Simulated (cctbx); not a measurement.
# Bonding in the diffraction of FeO

FeO (space group Fm3̄m, No. 225); a = 4.322 Å. Static structure factors of the conventional cell, from a density by PBE in GPAW (a 550 eV cutoff and 8 × 8 × 8 k-points), are set against those of free spherical atoms at the same places. The geometry is the one relaxed with PBE. The run is spin-polarised and started ferromagnetic.

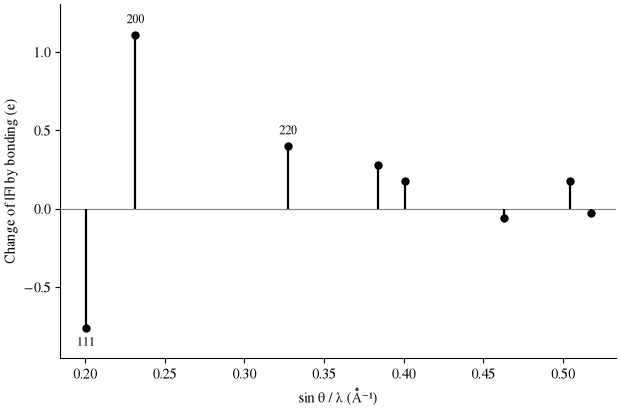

Among the reflections shown the largest change is on 200: |F| goes from 95.80 to 96.91 e, a change of +1.2 %. Past 0.33 Å⁻¹ no reflection shown changes by more than 0.41 e. The outer electrons, which bonding moves, are spread out in space, so they scatter to low angles; the compact cores rule the rest.

| reflection | d (Å) | free atoms (e) | crystal (e) | change (e) |
| --- | --- | --- | --- | --- |
| 111 | 2.495 | 57.49 | 56.73 | −0.761 |
| 200 | 2.161 | 95.80 | 96.91 | 1.111 |
| 220 | 1.528 | 78.32 | 78.72 | 0.402 |
| 311 | 1.303 | 44.37 | 44.65 | 0.279 |
| 222 | 1.248 | 67.24 | 67.41 | 0.174 |
| 400 | 1.081 | 59.48 | 59.42 | −0.059 |
| 331 | 0.992 | 36.42 | 36.60 | 0.178 |
| 420 | 0.966 | 53.78 | 53.76 | −0.026 |

Unless a measurement is named, the values are calculated.

Measured cost of this study's runs, whether or not they are used above (FeO), on shared hosts:

| program | run | level | atoms | k-mesh | cutoff | hardware | wall time |
| --- | --- | --- | --- | --- | --- | --- | --- |
| GPAW | SCF and density | PBE, spin-polarised | 2 | 8×8×8 | 550 eV | 4 MPI ranks of Arm Neoverse V1 | 8.2 s |
| cctbx | structure factors | – | – | – | – | 1 thread of Arm Neoverse V1 | 0.27 s |

Each time is that of one step. Some steps read the files of earlier runs, which need not all be listed here.
